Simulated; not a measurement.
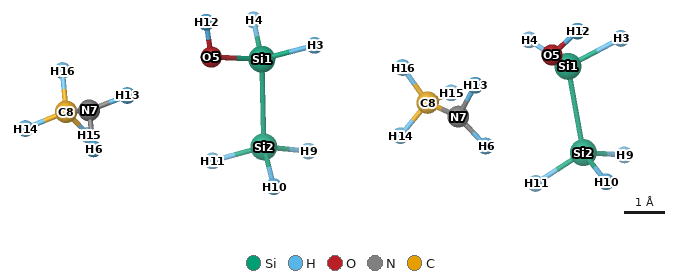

Two geometries of CH11NOSi2, drawn at one scale. One is the start of a relaxation, the other its converged end. Style: ball-and-stick. Shown at a tilt.

All numbers below come from an electronic-structure code, RKS revPBE/6-31G*. (no spin polarisation; force threshold 0.03 eV/Å; at most 50 steps)

Which of the two is the end point?

The left one is the relaxed one. The run was meant to prepare an end point of a later path (reaction) calculation, from a guessed geometry; whether the relaxed structure still is that end point isn't judged here. The atom that moves furthest after the best rigid fit is H4 (1.71 Å). By element the largest moves are H 1.71 Å, Si 0.87 Å, N 0.86 Å, C 0.65 Å, O 0.55 Å. Some distances before and after: Si1–Si2 2.262 → 2.355 Å, N7–C8 1.463 → 1.475 Å, Si1–O5 1.709 → 1.701 Å, Si1–H4 1.503 → 1.510 Å. Among the angles between lasting bonds that change: Si2–Si1–O5 115.3° → 106.5°, C8–N7–H13 115.4° → 108.8°, H3–Si1–O5 105.6° → 111.4°. Among other motions, groups turn about Si1–O5 by about 55°, Si1–Si2 by about 25°. Over 31 accepted moves (35 points after the start) the energy falls by 0.341 eV. The largest force component goes from 1.3 to 0.029 eV/Å. The line search rejected the trial steps at points 6, 11, 27, 29 of the run, counted from 0.

The revPBE/6-31G* relaxation behind this (16 atoms in its input) took 67 s (wall time) on 2 threads of Intel Xeon Platinum 8488C (Sapphire Rapids), with a peak memory of 0.18 GiB. The command was `dft run input.yaml --threads 2 --pin off --max-ram 3072MiB --backend cpu --events-out ev --progress --plain --runs-dir out`. The host was shared, and the program was a development build.
